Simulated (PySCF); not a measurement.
## Electronic structure of C$_{4}$H$_{9}$NO (N-Methylpropionamide) in real space

Input

```
{"job": {"kind": "nmr", "xc": "PBE0", "basis": "pcSseg-2"}, "charge": 0, "multiplicity": 1}
C     -2.403132     0.310889    -0.233957
C     -1.140348    -0.447790    -0.583408
C      0.117834     0.272600    -0.133967
O      0.102510     1.389852     0.342850
N      1.261948    -0.434542    -0.318322
C      2.561598     0.081526     0.020299
H     -3.285464    -0.230148    -0.581152
H     -2.398523     1.300643    -0.690801
H     -2.485907     0.453857     0.844151
H     -1.069736    -0.601666    -1.666314
H     -1.150003    -1.447746    -0.135777
H      1.191259    -1.353832    -0.717353
H      3.052512    -0.535745     0.777572
H      3.209167     0.142202    -0.858626
H      2.419405     1.083439     0.422152
```

Command:

```sh
OMP_NUM_THREADS=1 python probes_run.py task.json out
```

Geometry: PBE0-D3(BJ)/def2-TZVP.

Theory: PBE0/pcSseg-2, SCF density, gas phase, non-relativistic in PySCF.

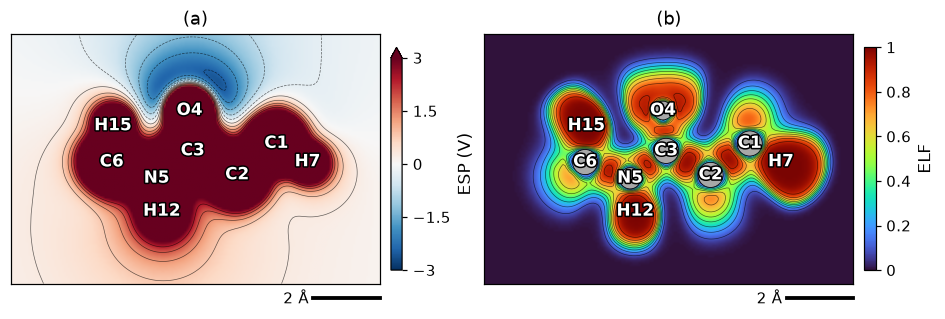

Figure 1. (a) electrostatic potential; (b) ELF on the plane of atoms N5, C6 and H15. Grey discs cover the atomic cores in the ELF map.

What do the fields say about this system?

- The section cuts through C, O, N and H sites.
- C–O (1.21 Å): the ELF peaks at about 0.85 between the atoms; a multiple bond.
- C–N (1.36 Å): the ELF peaks at about 0.90 between the atoms, as expected for localised, covalent bonding.
- C–C (1.51 Å): the ELF peaks at about 0.95 between the atoms (a covalent bond).
- N–H (1.00 Å): the ELF climbs to about 1 towards the hydrogen, as it does in any bond to H; an ordinary covalent bond to hydrogen.
- C–N (1.44 Å): the ELF peaks at about 0.95 between the atoms, as expected for a shared electron pair.
- In this plane, outside the dense part of the molecule, the potential is most negative (−2.6 V) near O4.

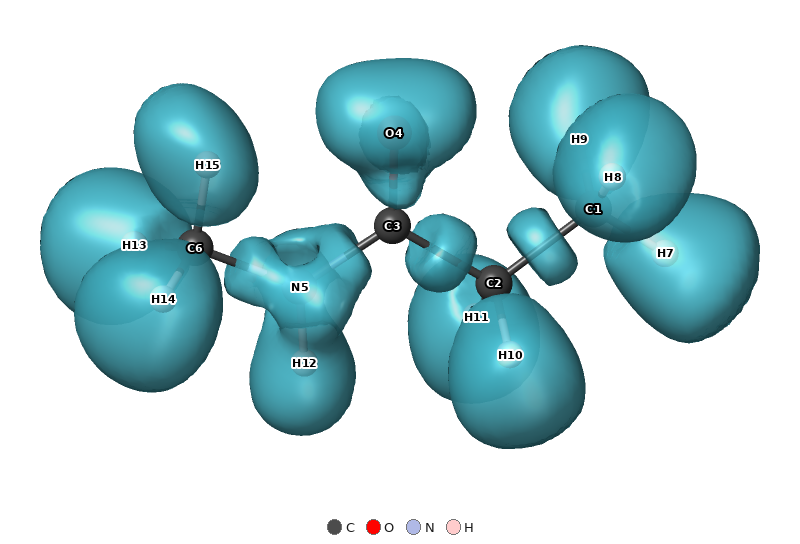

Figure 2. Isosurface of the electron localisation function at 0.75 (cyan), seen at a tilt. Only the valence region is drawn (cores and ρ < 0.01 e/Å³ removed).

Describe the localisation domains.

At this value the surface marks out two regions between bonded C–C atoms (shared pairs), eight regions around hydrogen nuclei, one region on O in which the atom's valence shell and bonds are merged and one joined region spread over several atoms (H, N), in which their bonds and any lone pairs are merged.

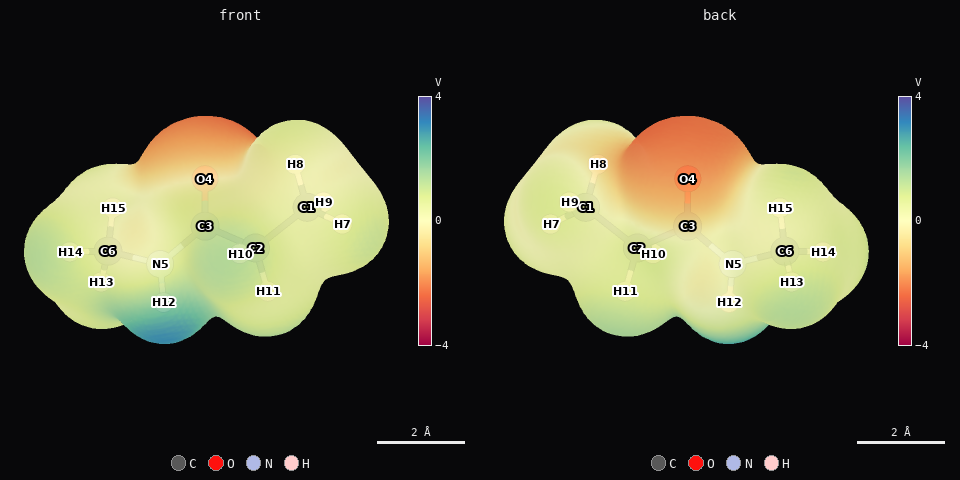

Figure 3. The molecular electrostatic potential painted on the density surface at 0.004 e/bohr³, seen from the front and from behind; the colour scale runs from red (negative) to blue (positive).

Describe the electrostatic potential map.

The most negative region (about −2.3 V) lies over O4, the most positive (about +3.0 V) over H12. O4 is a likely acceptor of a hydrogen bond.

What dipole moment does the calculation give?

Its dipole moment is 3.70 D.

The PBE0/pcSseg-2 NMR shielding run behind this (15 atoms in its input) took 58 s of wall time on one thread of Arm Neoverse V1, with a peak memory of 1.4 GiB. The host was shared with other jobs.
